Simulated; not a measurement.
## CsH (rocksalt (001) film, 3 layers): band gap by G0W0 on LDA

Aim: the quasiparticle gap of CsH (rocksalt (001) film, 3 layers), starting from LDA.

Program: an electronic-structure code. Level of theory: LDA, then G0W0 on it, plane waves, PAW. Results are calculated unless marked as measured.

## Step 1: Set-up

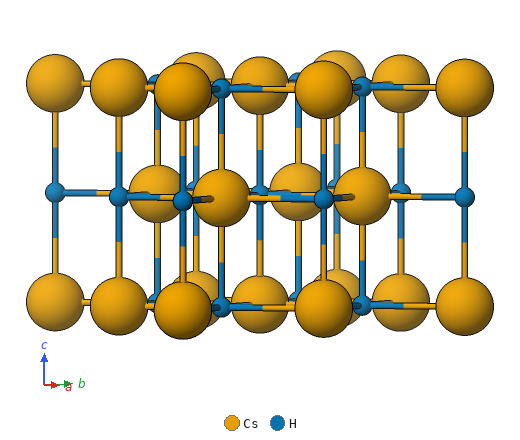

Start, viewed from the side, with the c axis up; caesium orange, hydrogen blue. 2×2×1 cells are drawn. Some periodic images of atoms are drawn too.

The cell holds 6 atoms: 3 Cs and 3 H. Cell: a = 4.509 Å, b = 4.509 Å, c = 40.000 Å, α = 90.0°, β = 90.0°, γ = 90.0°. It derives from CsH. Vacuum lies along c.

The start is a generated structure, not a measured one. Spin-orbit coupling is left out unless a step names it. The default PAW set here is soft_2. Its files were made with PBE. The Coulomb interaction is cut off across the vacuum.

## Step 2: Relaxation

The structure is relaxed first.

This step: DFT, LDA, plane waves, PAW.

File input.yaml:

```yaml
crystal:
  lattice:
    - [4.5085128368, 0.0, 0.0]
    - [0.0, 4.5085128368, 0.0]
    - [0.0, 0.0, 40.0]
  atoms:
    - { symbol: Cs, position: [0.0, 0.0, 0.4203] }
    - { symbol: H, position: [0.5, 0.5, 0.4203] }
    - { symbol: Cs, position: [0.5, 0.5, 0.5] }
    - { symbol: H, position: [0.0, 0.0, 0.5] }
    - { symbol: Cs, position: [0.0, 0.0, 0.5797] }
    - { symbol: H, position: [0.5, 0.5, 0.5797] }
  periodic: [true, true, false]
kpoints:
  mp_grid: { grid: [6, 6, 1] }
hamiltonian:
  xc: lda
scf:
  occupations: { method: fermi_dirac, width: 0.02 }
relax:
  f_tol: 0.02
  max_steps: 100
```

The run is started by

```sh
$ dft run input.yaml --threads 4 --pin off --max-ram 17510MiB --backend cpu --events-out ev --progress --plain --runs-dir out
```

Numbers of over 12 decimals in the logs are rounded to 6 here.

The log of the run:

```text
Engine: dft, aarch64-unknown-linux-gnu
Pseudopotentials: kind: paw
Pseudopotential: Cs, paw, valence charge 9, recommended cutoff 420 eV (normal), Cs.paw
Pseudopotential: H, paw, valence charge 1, recommended cutoff 420 eV (normal), H.paw
Functional definition: SPW92
  exchange = slater_x
  correlation = pw_c
Crystal: 6 atoms, lattice volume = 813.068 Å³
Basis set: ecut = 420 eV, 15957 PW (Γ)
Bands: 21, of which v1, the nominal top of the filled ones, is band 15 counted from 1 (14 counted from 0)
Symmetry: 16 space group operations
Space group: P4/mmm (ITA 123), of the structure as read, at distance tolerance 9.3e-5 Å
k-points: 10 of 36
Non-local potential: Cs, projectors of the file, l = 0: 3, l = 1: 2, l = 2: 2, l = 3: 2
Non-local potential: H, projectors of the file, l = 0: 2, l = 1: 1
PAW form: soft (Blöchl's): semilocal exchange-correlation on the pseudo side does not see the compensation charge
PAW frozen core: Cs, regenerated for the run's functional, and the local potential with it (the file was generated under x = pbe(κ = 0.804, μ = 0.219515), c = pbe(β = 0.066725))
PAW one-centre angular grid: Cs, 194 points (default); XC on 64 Gauss nodes
PAW one-centre angular grid: H, 110 points (default); XC on 64 Gauss nodes
Initial density: superposition of atomic densities (neutral atoms: chi_scale 0, normalization atom), corrected by the library's trained network
Initial wavefunctions: pseudopotential atomic-orbital guess
Functional: x = slater, c = lda
SCF iter   1: F=—  HF=-16562.314482 eV  |F-HF|=—  |Δ(HF+E_count)|=         —  Δρ=3.85e-3  dr2=1.36e-1  ethr=1.77e-3  ⟨swp⟩=17.0  Hψ=2023  notcnv=0
preconditioner: auto → Resta (q_TF=auto, 1.574 Å⁻¹)  ε∞=1.4  [insulator: Δε(μ)=1.956 eV  Ē_g=9.861 eV  σ=0.020 eV  W_gap=1.00  n_scr=56 (ndim 8)  ℏωp=6.4 eV  f_vac=0.728  D(μ)=0.00/eV (n_scr^D=0)  ε∞_Penn≈1.4  vacuum switching on, ρ_ref=7.1e-3 e/Å³]
SCF iter   2: F=—  HF=-16562.269305 eV  |F-HF|=—  |Δ(HF+E_count)|=   4.52e-2  Δρ=8.45e-4  dr2=5.24e-3  ethr=4.54e-4  ⟨swp⟩=2.0  Hψ=359  notcnv=0  defer=13
SCF iter   3: F=—  HF=-16562.269098 eV  |F-HF|=—  |Δ(HF+E_count)|=   2.08e-4  Δρ=2.18e-4  dr2=3.99e-4  ethr=1.75e-5  ⟨swp⟩=2.8  Hψ=409  notcnv=0  defer=16
SCF iter   4: F=—  HF=-16562.269380 eV  |F-HF|=—  |Δ(HF+E_count)|=   2.82e-4  Δρ=9.38e-5  dr2=1.08e-4  ethr=1.33e-6  ⟨swp⟩=3.7  Hψ=480  notcnv=0  defer=16
iter 5 did not close the SCF: its close was put off for the readings that it lacked (scf_convergence_deferred on its scf_iter line)
SCF iter   5: F=-16562.269325 eV  HF=-16562.269331 eV  |F-HF|=5.69e-6  |Δ(HF+E_count)|=   4.88e-5  Δρ=2.45e-5  dr2=6.90e-6  ethr=3.61e-7  ⟨swp⟩=2.6  Hψ=386  notcnv=0  defer=16
SCF iter   6: F=-16562.269328 eV  HF=-16562.269328 eV  |F-HF|=3.74e-7  |Δ(HF+E_count)|=   2.96e-6  Δρ=5.84e-6  dr2=5.15e-7  ethr=2.30e-8  ⟨swp⟩=3.2  Hψ=868  notcnv=0
SCF 1 converged in 6 iterations: F = -16562.269328 eV  dr2 = 5.15e-7
  greatest PAW one-centre occupation: 0.929 electrons in one spin orbital (limit 2), on the Cs atom at site 2 (counted from 0), in its partial waves of l = 0
relax step   1: F+E_penalty+E_count = -16562.26932753 eV  Δ(F+E_penalty+E_count) = +0.000e0 eV  max|allowed force component| = 1.189e-1 eV/Å  Δτ_max = 0.0000 Å  (6 SCF iters, dr2 threshold 1.00e-5 eV, accepted)
[...]
relax step   2: F+E_penalty+E_count = -16562.30872956 eV  Δ(F+E_penalty+E_count) = -3.940e-2 eV  max|allowed force component| = 3.631e-2 eV/Å  Δτ_max = 0.1822 Å  (6 SCF iters, dr2 threshold 8.83e-7 eV, accepted)
[...]
relax step   3: F+E_penalty+E_count = -16562.30913404 eV  Δ(F+E_penalty+E_count) = -4.045e-4 eV  max|allowed force component| = 4.047e-2 eV/Å  Δτ_max = 0.0655 Å  (6 SCF iters, accepted)
[...]
relax step   4: F+E_penalty+E_count = -16562.31020870 eV  Δ(F+E_penalty+E_count) = -1.075e-3 eV  max|allowed force component| = 3.200e-3 eV/Å  Δτ_max = 0.0288 Å  (5 SCF iters, accepted)
SCF converged after 5 iterations
Free energy (F): -16562.310209 eV
Harris-Foulkes:  -16562.310209 eV  (|F-HF|=2.75e-8)
Internal energy: -16562.310209 eV  (E = F + TS)
E sigma→0 (E₀):  -16562.310209 eV
Fermi energy:    -2.248117 eV
--- Per-component energies (eV) ---
  E_band       = -385.108361
  E_kinetic    = 464.180796
  E_local      = -29229.887408  (includes V_loc(G=0)·N_el)
  E_nonlocal   = 101.306575
  E_hartree    = 14381.497571
  E_xc         = -543.605692
  E_vxc        = -412.705527  (∫ρ·V_xc dr)
  E_paw        = -14709.827090  (= ΣΔE_a)
  E_vpaw       = -70.979651  (= ΣTr[D̂ρ^β])
  E_aug_tail   = -0.003031  (compensation charges beyond the density's cutoff)
  E_ewald      = 12973.216401
  E_core_change = 0.811669  (= ΣΔE_core)
  E_smearing   = -0.000000  (= −TS)
  E_closure    = 0.000000  (closes the sum)
  Σ components = -16562.310209   (vs F -16562.310209, Δ=0.00e0)
--- Forces (eV/Å), atoms counted from 1 ---
  atom   1  Cs     0.00000000     0.00000000     0.00217737
  atom   2  H      0.00000000     0.00000000    -0.00320035
  atom   3  Cs     0.00000000     0.00000000     0.00000000
  atom   4  H      0.00000000    -0.00000000     0.00000000
  atom   5  Cs     0.00000000     0.00000000    -0.00217737
  atom   6  H      0.00000000     0.00000000     0.00320035
  max |Σ_I F_I| component: 4.34e-19 eV/Å
--- Relaxed structure (4 steps of the walk, 4 accepted, 0 SCFs on fresh bases) ---
  F+E_penalty+E_count = -16562.31020870 eV   max|allowed force component| = 3.200e-3 eV/Å
  cell:  # Å, volume = 813.0675 Å³
    - [4.5085128368, 0.0, 0.0]
    - [0.0, 4.5085128368, 0.0]
    - [0.0, 0.0, 40.0]
  atoms:
    - { symbol: Cs, position: [0, 0, 0.424561] }
    - { symbol: H, position: [0.5, 0.5, 0.425491] }
    - { symbol: Cs, position: [0.5, 0.5, 0.500000] }
    - { symbol: H, position: [0, 0, 0.500000] }
    - { symbol: Cs, position: [0, 0, 0.575439] }
    - { symbol: H, position: [0.5, 0.5, 0.574509] }
```

It took 9.2 s on 4 threads of Arm Neoverse V2, shared host; peak memory 0.97 GiB; 35 s of CPU time.

Relaxation path:

```csv
step,energy less that of the first step (eV),largest force component (eV/Å)
1,0.0000,0.1189
2,-0.0394,0.0363
3,-0.0398,0.0405
4,-0.0409,0.0032
```

Forces are held to the 16 operations that the run works with; a distortion that breaks them can't arise in this run.

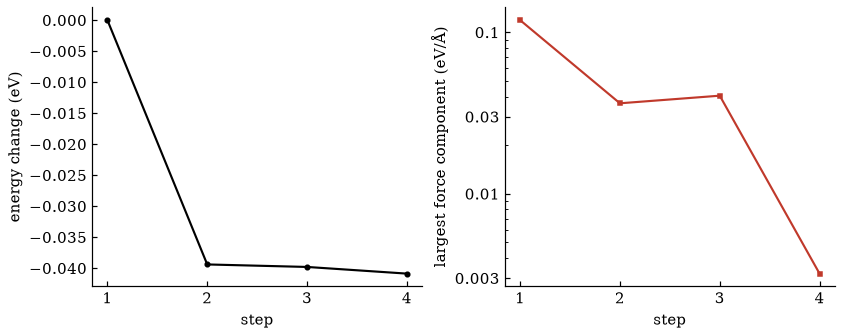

Energy and largest force along the relaxation.

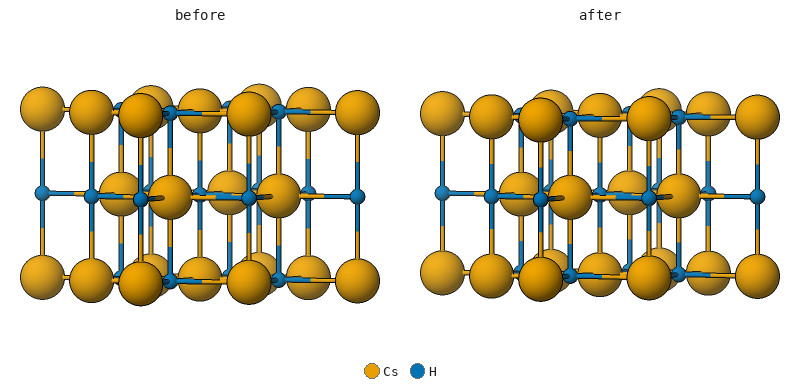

Before and after, at one scale.

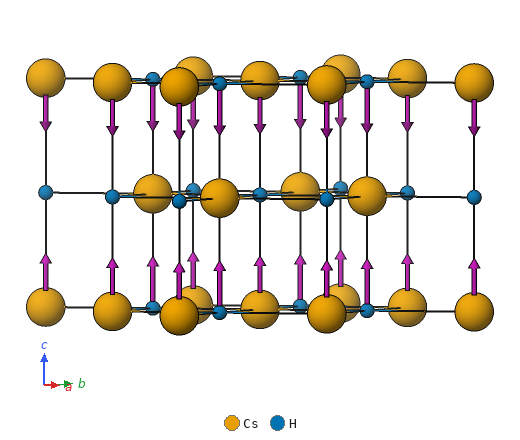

Displacements in the relaxation, exaggerated; the longest in the cell stands for 0.21 Å. 2×2×1 cells are drawn. Some periodic images of atoms are drawn too.

The atoms that moved most (Å):

```csv
atom,dx,dy,dz,length
H6,0.000,0.000,-0.208,0.208
H2,0.000,0.000,0.208,0.208
Cs5,0.000,0.000,-0.170,0.170
Cs1,0.000,0.000,0.170,0.170
```

Final coordinates:

```xyz
6
Lattice="4.5085 0.0000 0.0000 0.0000 4.5085 0.0000 0.0000 0.0000 40.0000" Properties=species:S:1:pos:R:3
Cs    0.0000    0.0000   16.9824
H     2.2543    2.2543   17.0196
Cs    2.2543    2.2543   20.0000
H     0.0000    0.0000   20.0000
Cs    0.0000    0.0000   23.0176
H     2.2543    2.2543   22.9804
```

## Step 3: The LDA band structure

Levels along a band path and on the mesh show where this functional puts the band edges.

The cell differs from the one that the last finished run ended in (c 40.000 → 35.300 Å).

File input.yaml:

```yaml
crystal:
  lattice:
    - [4.5085128368, 0.0, 0.0]
    - [0.0, 4.5085128368, 0.0]
    - [0.0, 0.0, 35.3]
  atoms:
    - { symbol: Cs, position: [0.0, 0.0, 0.4145162091] }
    - { symbol: H, position: [0.5, 0.5, 0.4155705441] }
    - { symbol: Cs, position: [0.5, 0.5, 0.5] }
    - { symbol: H, position: [0.0, 0.0, 0.5] }
    - { symbol: Cs, position: [0.0, 0.0, 0.5854837909] }
    - { symbol: H, position: [0.5, 0.5, 0.5844294559] }
  periodic: [true, true, false]
kpoints:
  mp_grid: { grid: [4, 4, 1] }
  band_path:
    path: [[0, 0, 0], [0.5, 0, 0], [0.5, 0.5, 0], [0, 0.5, 0], [0, 0, 0]]
    npoints: 10
hamiltonian:
  xc: lda
scf:
  occupations: { method: fermi_dirac, width: 0.02 }
  n_extra_bands: 6
output:
  eigenvalues: true
  forces: true
  stress: true
  write_density: true
  write_potential: true
  elf: true
  volumetric_format: npy
```

The log of the run:

```text
[...]
Crystal: 6 atoms, lattice volume = 717.532 Å³
Basis set: ecut = 420 eV, 14101 PW (Γ)
Bands: 21, of which v1, the nominal top of the filled ones, is band 15 counted from 1 (14 counted from 0)
Symmetry: 16 space group operations
[...]
k-points: 6 of 16
[...]
SCF iter   1: F=—  HF=-16562.345522 eV  |F-HF|=—  |Δ(HF+E_count)|=         —  Δρ=3.89e-3  dr2=1.16e-1  ethr=1.77e-3  ⟨swp⟩=17.2  Hψ=1207  notcnv=0
[...]
SCF iter   8: F=-16562.308100 eV  HF=-16562.308100 eV  |F-HF|=1.42e-8  |Δ(HF+E_count)|=   1.51e-7  Δρ=1.20e-6  dr2=1.59e-8  ethr=3.33e-10  ⟨swp⟩=20.7  Hψ=1158  notcnv=0
SCF 1 converged in 8 iterations: F = -16562.308100 eV  dr2 = 1.59e-8
[...]
NSCF: frozen V_eff on 41 k-points
WARN: The output density's exchange-correlation potential varies sharply where the density is thin. Do not read a vacuum level from v_tot or v_xc, or from such a field of the output density. On a cell that repeats whose density bears no net charge and no dipole along the vacuum's axis use v_es (v_loc + v_h of the components); under efield.dipole_correction with no amplitude use v_es + v_field, which holds any externa [...]
SCF converged after 8 iterations
Free energy (F): -16562.308100 eV
[...]
Internal energy: -16562.308100 eV  (E = F + TS)
E sigma→0 (E₀):  -16562.308100 eV
Fermi energy:    -2.246237 eV
[...]
--- Forces (eV/Å), atoms counted from 1 ---
  atom   1  Cs     0.00000000     0.00000000     0.00153643
  atom   2  H      0.00000000     0.00000000    -0.00264680
  atom   3  Cs     0.00000000     0.00000000     0.00000000
  atom   4  H     -0.00000000    -0.00000000     0.00000000
  atom   5  Cs     0.00000000     0.00000000    -0.00153643
  atom   6  H      0.00000000     0.00000000     0.00264680
  max |Σ_I F_I| component: 1.42e-29 eV/Å
--- 2D stress c σ (N/m, compression-positive) ---
       -1.502513       0.000000       0.000000
        0.000000      -1.502513       0.000000
        0.000000       0.000000       0.000000
  P = ½ c Tr σ = -1.5025 N/m
--- Band table (eV; the first three rows and the last of 6) ---
  k-point 0: bands = [... 11 lower, -11.3336, -5.0409, -4.5489, -4.4119, -0.7434 (-0.7446°), -0.7314 (-0.7327°), -0.4659 (-0.4659°), 0.2638, ... 2 higher]
  k-point 1: bands = [... 11 lower, -11.3433, -4.4798, -4.1266, -3.9217, -0.6809 (-0.6810°), -0.5913 (-0.5915°), -0.1022 (-0.1034°), 0.0090 (0.0072°), ... 2 higher]
  k-point 2: bands = [... 11 lower, -11.3666, -3.7870, -3.6724, -3.3065, -1.1737, -1.1703, -0.4975, 0.0461 (0.0461°), ... 2 higher]
  k-point 5: bands = [... 11 lower, -11.5385, -4.5220, -4.4184, -4.0530, -0.2499, -0.2499, 0.5861, 0.5861, ... 2 higher]
  ° read free of the cell's end (the report's vacuum.weakly_bound_levels)
```

Wall time 7.2 s (4 threads); peak memory 0.9 GiB.

Numbers from this step:

| Item | Value |
| --- | --- |
| filled bands | 15 |
| gap | 2.133 eV |
| valence top at | X |
| conduction bottom at | X |
| least direct gap | 2.133 eV |
| cell height | 35.3 Å |
| thickness between outer atoms | 6.035 Å |
| ionisation potential (top face) | 3.306 eV |
| electron affinity (top face) | 1.174 eV |

Over mesh and path the gap is 2.133 eV, direct, at k = (0.500, 0.000, 0.000). The program's warnings for this run: xc potential rough in thin density.

Electronic bands along the path, in eV, zero at the top of the highest nominally filled band:

```csv
point,band 12,band 13,band 14,band 15,band 16,band 17,band 18,band 19
Γ,-8.03,-1.73,-1.24,-1.11,2.56,2.58,2.84,3.57
X,-8.06,-0.48,-0.37,0.00,2.13,2.14,2.81,3.35
S,-8.23,-1.22,-1.11,-0.75,3.06,3.06,3.89,3.89
Y,-8.06,-0.48,-0.37,0.00,2.13,2.14,2.81,3.35
Γ,-8.03,-1.73,-1.24,-1.11,2.56,2.58,2.84,3.57
```

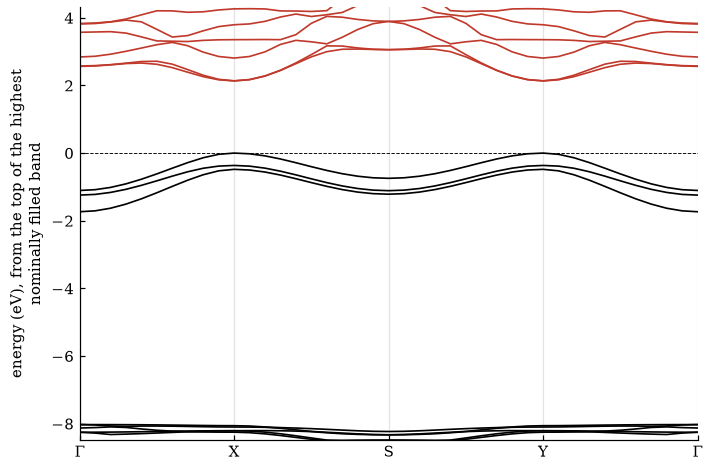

Electronic bands along the path; lines of filled and empty bands in two colours.

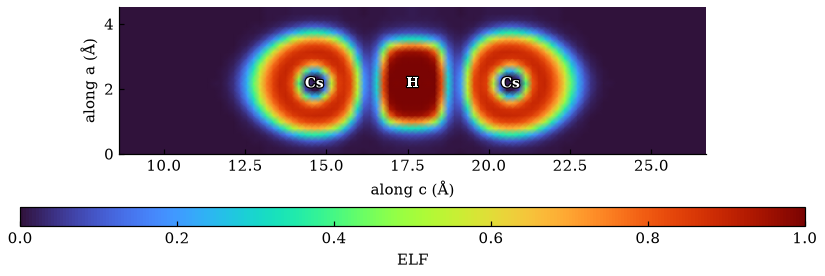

ELF in the ca plane at fractional y = 0.000, with atoms of Cs and H within 0.2 Å of it. It is the smooth field of the valence electrons, not physical close to the nuclei. The map starts off the cell's origin, so that atoms lie inside it. The far vacuum is left out of the map.

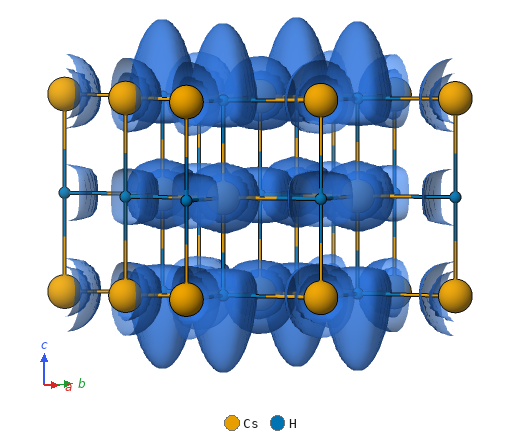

Surface of ELF = 0.85. 2×2×1 cells are drawn.

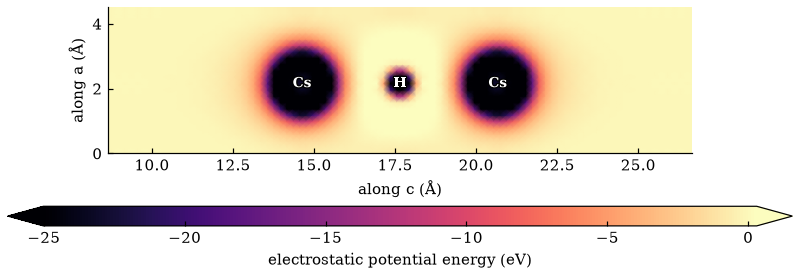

Electrostatic potential energy in the ca plane at fractional y = 0.000, with atoms of Cs and H within 0.2 Å of it. With pseudopotentials it is smooth inside the atoms' cores, unlike the true potential. The map starts off the cell's origin, so that atoms lie inside it. The far vacuum is left out of the map.

(Part 1 of 2 ends here.)

[Paths, hosts, dates, memory and timing lines, banners, echoed tables and standing remarks are left out of the program output.]

[Logs are printed without paths, hosts, clocks, repeated set-up lines and the standing remarks that a program may print on its own settings, such as how far it seeks lower states.]

[Runs of the session that timed out or met a known fault of the program may be left out.]

[Cells called generated may have been cut or substituted from an entry of the Crystallography Open Database or the Materials Project.]

[Hosts, paths, dates, database ids (printed as entryN), source tags and the programs' standing remarks are cut or masked in the printed files.]
